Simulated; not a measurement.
# CaO/NaF: band offsets and transmission through a thin layer, part 4 of 5

Aim: the band alignment of CaO/NaF and what a thin layer of the second crystal passes. The lead is CaO rock salt(001) and the layer set into it NaF rock salt(001), on a common net of side 3.369 Å (-1.4 % and +1.4 % against typed lattice constants near PBE's). Layer spacings come from each crystal relaxed along the normal on that net, and the joins take the mean spacing. The first steps treat the bulk crystals alone.

PBE DFT, plane waves, PAW files (the session's first sound run).

So far. Step 9 (T(E) of the stack, stack CaO 8 / NaF 7, barrier …): At the listed wavevectors the lead's channels close after -0.06 eV and open again at +3.63 eV (grid energies). At +3.83 eV, 0.2 eV over the upper of these grid energies, the mean transmission is 1.5e-15, and at -0.26 eV it is 5.3e-8. In the worse lead the potential repeats within 0.9 meV, which the program lets pass.

### Step 11. Band offsets

This step: Band offsets by the line-up of averaged potentials, PBE DFT, plane waves, PAW files.

The middles of both crystals in the thickest stack are taken as bulk-like. The averaged potential there ties each bulk run's band edges to one scale.

Input file align.yaml:

```yaml
offset:
  left: { bulk: { run: CaO.run }, window: [6.673, 11.544], period: 2.4357 }
  right: { bulk: { run: NaF.run }, window: [24.713, 29.382], period: 2.3346 }
  interface: { run: b7.run, axis: 3 }
```

Started as:

```sh
$ dft align-bands align.yaml -- --threads 4 --pin off
```

Numbers of over 12 decimals in the logs are rounded to 6 here.

The log of the run:

```text
valence offset -3.341 eV, conduction offset -0.973 eV (right less left)
  left: levels by pbe on the potential of pbe; from 6.67 to 11.54 Å its average varies by 0.0003 eV and climbs by -0.0001; the bulk's density to 0.00 %
  right: levels by pbe on the potential of pbe; from 24.71 to 29.38 Å its average varies by 0.0002 eV and climbs by -0.0001; the bulk's density to 0.00 %
  line-up +2.0079 eV
```

Elapsed: 0.07 s, on 4 threads of Arm Neoverse V2, shared host.

This step gave:

```yaml
valence_band_offset: -3.341 eV
conduction_band_offset: -0.9731 eV
line_up_of_the_mean_potentials: 2.008 eV
climb_of_the_potential_across_the_left_window: -5.48e-5 eV
climb_of_the_potential_across_the_right_window: -8.71e-5 eV
```

The valence offset is -3.34 eV. Inside the windows the averaged potential varies by 3.0e-4 eV at most, within the program's limit of 0.03 eV. By hand: the valence edge lies +3.929 eV from the mean potential in the first crystal and -1.420 eV in the second, and the means differ by +2.008 eV across the join, so the offset is (-1.420) − (+3.929) + (+2.008) = -3.341 eV.

### Step 12. The alignment as a diagram

This step: Band alignment, PBE DFT, plane waves, PAW files.

No new run: the edges on one scale.

Band alignment, in eV, zero at the valence edge of the left side:

```
           conduction bottom  valence top
CaO (PBE)               3.62         0.00
NaF (PBE)               2.64        -3.34
```

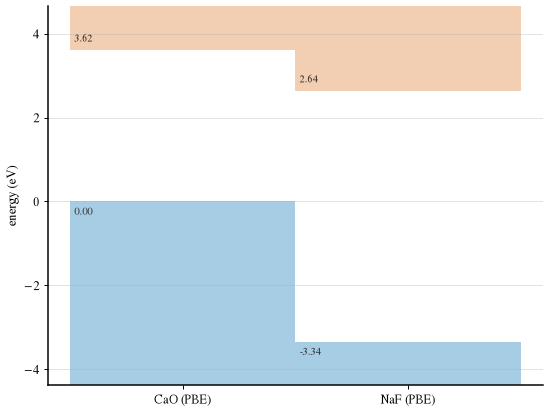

Band alignment. Shaded: valence and conduction bands.

### Step 13. Relaxation

This step: PBE DFT, plane waves, PAW files.

The stack is relaxed at a fixed cell, since the spacings at the joins were only estimated. The total length stays as laid. The atoms in the middle of the lead are held.

Input file input.yaml:

```yaml
crystal:
  lattice:
    - [3.369, 0.0, 0.0]
    - [0.0, 3.369, 0.0]
    - [1.6845, 1.6845, 35.8275768509]
  atoms:
    - { symbol: O, position: [0.0, 0.0, 0.0] }
    - { symbol: Ca, position: [0.5, 0.5, 0.0] }
    - { symbol: O, position: [0.4660082316, 0.4660082316, 0.0679835368] }
    - { symbol: Ca, position: [-0.0339917684, -0.0339917684, 0.0679835368] }
    - { symbol: O, position: [-0.0679835368, -0.0679835368, 0.1359670737] }
    - { symbol: Ca, position: [0.4320164632, 0.4320164632, 0.1359670737] }
    - { symbol: O, position: [0.3980246947, 0.3980246947, 0.2039506105] }
    - { symbol: Ca, position: [-0.1019753053, -0.1019753053, 0.2039506105] }
    - { symbol: O, position: [-0.1359670737, -0.1359670737, 0.2719341474] }
    - { symbol: Ca, position: [0.3640329263, 0.3640329263, 0.2719341474] }
    - { symbol: O, position: [0.3300411579, 0.3300411579, 0.3399176842] }
    - { symbol: Ca, position: [-0.1699588421, -0.1699588421, 0.3399176842] }
    - { symbol: O, position: [-0.2039506105, -0.2039506105, 0.407901221] }
    - { symbol: Ca, position: [0.2960493895, 0.2960493895, 0.407901221] }
    - { symbol: O, position: [0.2620576211, 0.2620576211, 0.4758847579] }
    - { symbol: Ca, position: [-0.2379423789, -0.2379423789, 0.4758847579] }
    - { symbol: F, position: [-0.2712286812, -0.2712286812, 0.5424573624] }
    - { symbol: Na, position: [0.2287713188, 0.2287713188, 0.5424573624] }
    - { symbol: F, position: [0.1961904827, 0.1961904827, 0.6076190346] }
    - { symbol: Na, position: [-0.3038095173, -0.3038095173, 0.6076190346] }
    - { symbol: F, position: [-0.3363903534, -0.3363903534, 0.6727807068] }
    - { symbol: Na, position: [0.1636096466, 0.1636096466, 0.6727807068] }
    - { symbol: F, position: [0.1310288105, 0.1310288105, 0.7379423789] }
    - { symbol: Na, position: [-0.3689711895, -0.3689711895, 0.7379423789] }
    - { symbol: F, position: [-0.4015520256, -0.4015520256, 0.8031040511] }
    - { symbol: Na, position: [0.0984479744, 0.0984479744, 0.8031040511] }
    - { symbol: F, position: [0.0658671383, 0.0658671383, 0.8682657233] }
    - { symbol: Na, position: [-0.4341328617, -0.4341328617, 0.8682657233] }
    - { symbol: F, position: [-0.4667136977, -0.4667136977, 0.9334273955] }
    - { symbol: Na, position: [0.0332863023, 0.0332863023, 0.9334273955] }
kpoints:
  mp_grid: { grid: [8, 8, 1] }
scf:
  occupations: { method: fixed }
  max_iter: 120
hamiltonian:
  xc: pbe
relax:
  f_tol: 0.03
  max_steps: 40
  constraints: [{ sites: [2, 3, 4, 5, 6, 7, 8, 9, 10, 11, 12, 13] }]
output:
  forces: true
```

Started as:

```sh
$ dft run input.yaml --threads 4 --pin off --max-ram 10240MiB --backend cpu --events-out ev --progress --plain --runs-dir out
```

The log of the run:

```text
[...]
Crystal: 30 atoms, lattice volume = 406.649 Å³
Basis set: ecut = 420 eV, 7971 PW (Γ), exchange–correlation on 48×48×486 points (8 copies of the dense FFT grid, shifted against one another)
Bands: 150, of which v1, the nominal top of the filled ones, is band 120 counted from 1 (119 counted from 0)
Symmetry: 4 space group operations
k-points: 21 of 64
[...]
SCF iter   1: F=—  HF=-35183.565442 eV  |F-HF|=—  |Δ(HF+E_count)|=         —  Δρ=9.20e-4  dr2=6.88e-2  ethr=1.77e-3  ⟨swp⟩=5.7  Hψ=11526  notcnv=0  defer=575
[...]
SCF iter   6: F=-35183.539434 eV  HF=-35183.539440 eV  |F-HF|=6.80e-6  |Δ(HF+E_count)|=   1.04e-5  Δρ=6.71e-5  dr2=1.44e-5  ethr=9.37e-9  ⟨swp⟩=4.1  Hψ=9162  notcnv=0
SCF 1 converged in 6 iterations: F = -35183.539434 eV  dr2 = 1.44e-5
[...]
relax step   1: F+E_penalty+E_count = -35183.53943362 eV  Δ(F+E_penalty+E_count) = +0.000e0 eV  max|allowed force component| = 1.675e-1 eV/Å  Δτ_max = 0.0000 Å  (6 SCF iters, dr2 threshold 2.25e-5 eV, accepted)
[...]
SCF iter   6: F=-35183.547999 eV  HF=-35183.548000 eV  |F-HF|=2.98e-7  |Δ(HF+E_count)|=   7.21e-7  Δρ=1.38e-5  dr2=5.20e-7  ethr=7.31e-10  ⟨swp⟩=3.9  Hψ=8458  notcnv=0
SCF 2 converged in 6 iterations: F = -35183.547999 eV  dr2 = 5.20e-7
relax step   2: F+E_penalty+E_count = -35183.54799932 eV  Δ(F+E_penalty+E_count) = -8.566e-3 eV  max|allowed force component| = 5.114e-2 eV/Å  Δτ_max = 0.0193 Å  (6 SCF iters, dr2 threshold 1.75e-6 eV, accepted)
SCF iter   1: F=—  HF=-35183.550825 eV  |F-HF|=—  |Δ(HF+E_count)|=         —  Δρ=9.04e-4  dr2=4.27e-3  ethr=1.60e-5  ⟨swp⟩=5.0  Hψ=5332  notcnv=0  defer=588
[...]
SCF iter   7: F=-35183.549477 eV  HF=-35183.549477 eV  |F-HF|=1.53e-9  |Δ(HF+E_count)|=   2.56e-8  Δρ=2.47e-6  dr2=1.61e-8  ethr=4.17e-11  ⟨swp⟩=4.0  Hψ=8635  notcnv=0
SCF 3 converged in 7 iterations: F = -35183.549477 eV  dr2 = 1.61e-8
relax step   3: F+E_penalty+E_count = -35183.54947729 eV  Δ(F+E_penalty+E_count) = -1.478e-3 eV  max|allowed force component| = 7.341e-3 eV/Å  Δτ_max = 0.0109 Å  (7 SCF iters, accepted)
SCF converged after 7 iterations
Free energy (F): -35183.549477 eV
[...]
Internal energy: -35183.549477 eV  (E = F + TS)
E sigma→0 (E₀):  -35183.549477 eV
Fermi energy:    5.928897 eV
[...]
--- Forces (eV/Å), atoms counted from 1 ---
  atom   1  O      0.00000530     0.00000530     0.00290365
  atom   2  Ca     0.00000801     0.00000801    -0.00282575
  atom   3  O     -0.00000324    -0.00000324    -0.02052670
  atom   4  Ca    -0.00000428    -0.00000428     0.03760412
  atom   5  O      0.00000018     0.00000018     0.01147329
  atom   6  Ca     0.00000018     0.00000018     0.00444937
  atom   7  O     -0.00000003    -0.00000003    -0.00114411
  atom   8  Ca     0.00000005     0.00000005    -0.00016967
  atom   9  O      0.00000003     0.00000003     0.00114411
  atom  10  Ca    -0.00000005    -0.00000005     0.00016967
  atom  11  O     -0.00000018    -0.00000018    -0.01147329
  atom  12  Ca    -0.00000018    -0.00000018    -0.00444937
  atom  13  O      0.00000324     0.00000324     0.02052670
  atom  14  Ca     0.00000428     0.00000428    -0.03760412
  atom  15  O     -0.00000530    -0.00000530    -0.00290365
  atom  16  Ca    -0.00000801    -0.00000801     0.00282575
  atom  17  F      0.00000163     0.00000163     0.00226851
  atom  18  Na     0.00000111     0.00000111     0.00734134
  atom  19  F      0.00000083     0.00000083     0.00337725
  atom  20  Na    -0.00000018    -0.00000018     0.00357899
  atom  21  F      0.00000005     0.00000005     0.00219002
  atom  22  Na    -0.00000043    -0.00000043    -0.00195074
  atom  23  F      0.00000000     0.00000000     0.00000000
  atom  24  Na    -0.00000000    -0.00000000     0.00000000
  atom  25  F     -0.00000005    -0.00000005    -0.00219002
  atom  26  Na     0.00000043     0.00000043     0.00195074
  atom  27  F     -0.00000083    -0.00000083    -0.00337725
  atom  28  Na     0.00000018     0.00000018    -0.00357899
  atom  29  F     -0.00000163    -0.00000163    -0.00226851
  atom  30  Na    -0.00000111    -0.00000111    -0.00734134
  max |Σ_I F_I| component: 5.20e-18 eV/Å
--- Relaxed structure (3 steps of the walk, 3 accepted, 0 SCFs on fresh bases) ---
  F+E_penalty+E_count = -35183.54947729 eV   max|allowed force component| = 7.341e-3 eV/Å
  atoms:
    - { symbol: O, position: [-0.000423592, -0.000423592, 0.00084524] }
    - { symbol: Ca, position: [0.499635, 0.499635, 0.000727161] }
    - { symbol: O, position: [0.466008, 0.466008, 0.067984] }
    - { symbol: Ca, position: [-0.033992, -0.033992, 0.067984] }
    - { symbol: O, position: [-0.067984, -0.067984, 0.135967] }
    - { symbol: Ca, position: [0.432016, 0.432016, 0.135967] }
    - { symbol: O, position: [0.398025, 0.398025, 0.20395061049] }
    - { symbol: Ca, position: [-0.101975, -0.101975, 0.20395061049] }
    - { symbol: O, position: [-0.135967, -0.135967, 0.27193414739] }
    - { symbol: Ca, position: [0.364033, 0.364033, 0.27193414739] }
    - { symbol: O, position: [0.330041, 0.330041, 0.33991768419] }
    - { symbol: Ca, position: [-0.169959, -0.169959, 0.33991768419] }
    - { symbol: O, position: [-0.203951, -0.203951, 0.40790122104] }
    - { symbol: Ca, position: [0.296049, 0.296049, 0.40790122104] }
    - { symbol: O, position: [0.262481, 0.262481, 0.475040] }
    - { symbol: Ca, position: [-0.237578, -0.237578, 0.475158] }
    - { symbol: F, position: [-0.271451, -0.271451, 0.542902] }
    - { symbol: Na, position: [0.228833, 0.228833, 0.542333] }
    - { symbol: F, position: [0.196126, 0.196126, 0.607747] }
    - { symbol: Na, position: [-0.303929, -0.303929, 0.607856] }
    - { symbol: F, position: [-0.336436, -0.336436, 0.672871] }
    - { symbol: Na, position: [0.163567, 0.163567, 0.672864] }
    - { symbol: F, position: [0.131029, 0.131029, 0.73794237894] }
    - { symbol: Na, position: [-0.368971, -0.368971, 0.73794237894] }
    - { symbol: F, position: [-0.401506, -0.401506, 0.803013] }
    - { symbol: Na, position: [0.098490, 0.098490, 0.803021] }
    - { symbol: F, position: [0.065932, 0.065932, 0.868138] }
    - { symbol: Na, position: [-0.434013, -0.434013, 0.868028] }
    - { symbol: F, position: [-0.466491, -0.466491, 0.932983] }
    - { symbol: Na, position: [0.033225, 0.033225, 0.933551] }
```

Run time: 36 s. Hardware: 4 threads; peak memory 1.8 GiB; 2.4 min of CPU time.

Relaxation path:

```
step  energy less that of the first step (eV)  largest force component (eV/Å)
   1                                   0.0000                          0.1675
   2                                  -0.0086                          0.0511
   3                                  -0.0100                          0.0073
```

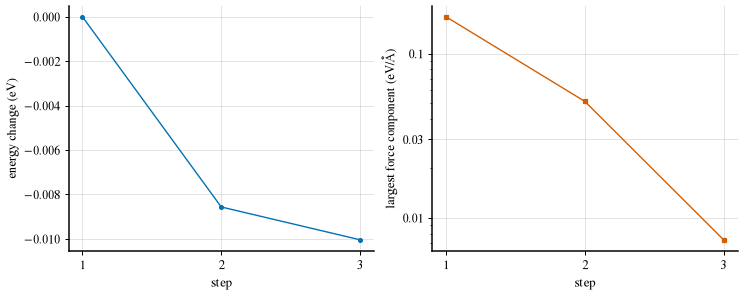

Energy and largest force along the relaxation.

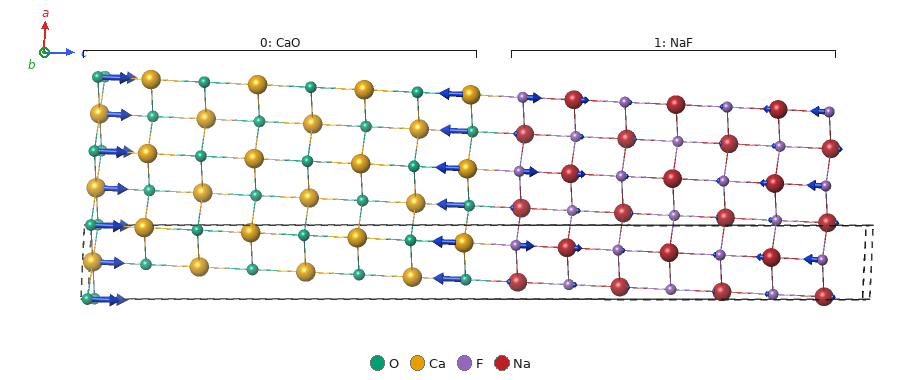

Displacements in the relaxation, exaggerated; the longest in the cell stands for 0.03 Å. 3×1×1 cells are drawn. Some periodic images of atoms are drawn too.

The atoms that moved most (Å):

```
atom     dx     dy      dz  length
 O15  0.000  0.000  -0.030   0.030
  O1  0.000  0.000   0.030   0.030
Ca16  0.000  0.000  -0.026   0.026
 Ca2  0.000  0.000   0.026   0.026
 F29  0.000  0.000  -0.016   0.016
 F17  0.000  0.000   0.016   0.016
Na28  0.000  0.000  -0.008   0.008
Na20  0.000  0.000   0.008   0.008
```

Numbers from this step:

| Item | Value |
| --- | --- |
| free energy | -35183.5495 eV |
| Fermi energy | 5.929 eV |

The largest force component on a free atom ends at 0.0073 eV/Å.

### Step 14. T(E) with relaxed joins, stack CaO 8 / NaF 7, barrier thickness 16.39 Å

This step: PBE DFT, plane waves, PAW files; ballistic transmission by layer matching, the first crystal as both leads.

T(E) again on the relaxed positions.

Input file input.yaml:

```yaml
crystal:
  lattice:
    - [3.369, 0.0, 0.0]
    - [0.0, 3.369, 0.0]
    - [1.6845, 1.6845, 35.8275768509]
  atoms:
    - { symbol: O, position: [-0.0004235917, -0.0004235917, 0.0008452397] }
    - { symbol: Ca, position: [0.49963543, 0.49963543, 0.0007271613] }
    - { symbol: O, position: [0.4660082316, 0.4660082316, 0.0679835368] }
    - { symbol: Ca, position: [-0.0339917684, -0.0339917684, 0.0679835368] }
    - { symbol: O, position: [-0.0679835368, -0.0679835368, 0.1359670737] }
    - { symbol: Ca, position: [0.4320164632, 0.4320164632, 0.1359670737] }
    - { symbol: O, position: [0.3980246948, 0.3980246948, 0.2039506105] }
    - { symbol: Ca, position: [-0.1019753052, -0.1019753052, 0.2039506105] }
    - { symbol: O, position: [-0.1359670737, -0.1359670737, 0.2719341474] }
    - { symbol: Ca, position: [0.3640329263, 0.3640329263, 0.2719341474] }
    - { symbol: O, position: [0.3300411579, 0.3300411579, 0.3399176842] }
    - { symbol: Ca, position: [-0.1699588421, -0.1699588421, 0.3399176842] }
    - { symbol: O, position: [-0.2039506105, -0.2039506105, 0.407901221] }
    - { symbol: Ca, position: [0.2960493895, 0.2960493895, 0.407901221] }
    - { symbol: O, position: [0.2624812127, 0.2624812127, 0.4750395182] }
    - { symbol: Ca, position: [-0.2375778089, -0.2375778089, 0.4751575966] }
    - { symbol: F, position: [-0.2714513909, -0.2714513909, 0.5429022516] }
    - { symbol: Na, position: [0.2288330581, 0.2288330581, 0.5423334109] }
    - { symbol: F, position: [0.1961257595, 0.1961257595, 0.607746895] }
    - { symbol: Na, position: [-0.3039289904, -0.3039289904, 0.6078562741] }
    - { symbol: F, position: [-0.336436221, -0.336436221, 0.6728714191] }
    - { symbol: Na, position: [0.1635674487, 0.1635674487, 0.6728639839] }
    - { symbol: F, position: [0.1310288105, 0.1310288105, 0.7379423789] }
    - { symbol: Na, position: [-0.3689711895, -0.3689711895, 0.7379423789] }
    - { symbol: F, position: [-0.4015061579, -0.4015061579, 0.8030133388] }
    - { symbol: Na, position: [0.0984901723, 0.0984901723, 0.803020774] }
    - { symbol: F, position: [0.0659318615, 0.0659318615, 0.8681378629] }
    - { symbol: Na, position: [-0.4340133885, -0.4340133885, 0.8680284838] }
    - { symbol: F, position: [-0.4664909881, -0.4664909881, 0.9329825063] }
    - { symbol: Na, position: [0.0332245629, 0.0332245629, 0.933551347] }
kpoints:
  mp_grid: { grid: [8, 8, 1] }
scf:
  occupations: { method: fixed }
  max_iter: 120
hamiltonian:
  xc: pbe
output:
  eigenvalues: true
  dos: null
  transmission:
    leads: [[6, 8]]
    kpoints: [[0.0, 0.0], [0.5, 0.5]]
    e_range: [-1.5, 5.6]
    de: 0.09
  write_potential: true
  write_density: true
  volumetric_format: npy
checkpoint:
  write: relaxed.run
  compress: false
  write_wavefunctions: false
```

The log of the run:

```text
Warning: the atoms were moved onto the symmetric positions of the space group found under crystal.symmetry.tolerance 1.0e-5 (fractional; no operation is sought that the atoms, as they stand in a round, miss by more than twice it, and no atom is moved by as much as it), and the run uses the moved positions. Before a round's move an operation carried an atom to 9.43e-6 Å from where it should land, the largest such dist [...]
[...]
Crystal: 30 atoms, lattice volume = 406.649 Å³
Basis set: ecut = 420 eV, 7971 PW (Γ)
Bands: 150, of which v1, the nominal top of the filled ones, is band 120 counted from 1 (119 counted from 0)
Symmetry: 4 space group operations
k-points: 21 of 64
[...]
SCF iter   1: F=—  HF=-35183.571863 eV  |F-HF|=—  |Δ(HF+E_count)|=         —  Δρ=8.93e-4  dr2=5.70e-2  ethr=1.77e-3  ⟨swp⟩=5.2  Hψ=11514  notcnv=0  defer=554
[...]
SCF iter   8: F=-35183.550389 eV  HF=-35183.550389 eV  |F-HF|=3.04e-8  |Δ(HF+E_count)|=   3.27e-7  Δρ=4.65e-6  dr2=8.48e-8  ethr=4.17e-11  ⟨swp⟩=15.4  Hψ=19611  notcnv=0
SCF 1 converged in 8 iterations: F = -35183.550389 eV  dr2 = 8.48e-8
[...]
transmission: 12 of 116 steps passed
transmission: 24 of 116 steps passed
[...]
transmission: 116 of 116 steps passed
SCF converged after 8 iterations
Free energy (F): -35183.550389 eV
[...]
Internal energy: -35183.550389 eV  (E = F + TS)
E sigma→0 (E₀):  -35183.550389 eV
Fermi energy:    5.928650 eV
[...]
--- Band table (eV; the first three rows and the last of 21) ---
  k-point 0: bands = [... 116 lower, 5.8996, 5.8996, 5.9286, 5.9286, 8.9028, 9.3561, 9.6663, 9.8138, ... 26 higher]
  k-point 1: bands = [... 116 lower, 5.6642, 5.7162, 5.7223, 5.7458, 9.2419, 9.6661, 10.1052, 10.2393, ... 26 higher]
  k-point 2: bands = [... 116 lower, 5.3317, 5.3342, 5.3462, 5.5159, 10.1278, 10.4754, 10.9978, 11.1735, ... 26 higher]
  k-point 20: bands = [... 116 lower, 5.4674, 5.4675, 5.5076, 5.5077, 9.6998, 9.6998, 10.1186, 10.1186, ... 26 higher]
--- Transmission ---
  basis      : 97 plane waves across, 58 finite elements along
  points     : 2, as listed
[...]
channels       : 0.000000e0 a spin
[...]
slowest decay  : 0.2868 /Å at (0.0000, 0.0000)
  junction   : crystal 0 to crystal 0, 8.75 to 42.14 Å
    transmission   : 0.000000e0 a spin
[...]
```

It took 26 s on 4 threads; peak memory 1.8 GiB; 1.7 min of CPU time.

This step gave:

| Property | Result |
| --- | --- |
| free energy | -35183.5504 eV |
| gap on the k-mesh | 2.974 eV |
| potential step in the lower lead | 3.1 meV |

[end of part 4 of 5]

[Logs are printed without paths, hosts, clocks, repeated set-up lines and the standing remarks that a program may print on its own settings, such as how far it seeks lower states.]

[Hosts, paths, dates, database ids (printed as entryN), source tags and the programs' standing remarks are cut or masked in the printed files.]
